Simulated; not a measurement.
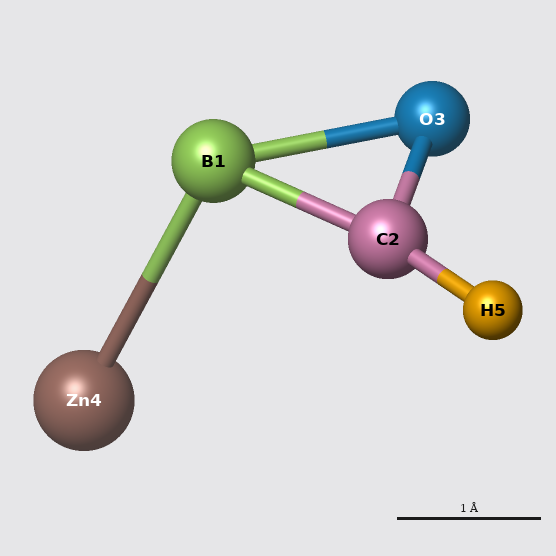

Numbered structure. The computed structure is the end point of a PBE0-D4/def2-TZVP optimisation. No frequency run is at hand to confirm it as a minimum.

Give the bond lengths.

| bond | length (Å) |
| --- | --- |
| B1–C2 | 1.495 |
| B1–O3 | 1.585 |
| B1–Zn4 | 2.160 |
| C2–O3 | 1.284 |
| C2–H5 | 1.087 |

The PBE0-D4/def2-TZVP run behind this (5 atoms in its input) took 46 s of wall time on 2 threads of Arm Neoverse V1. The host was shared with other jobs. The program was a development build.
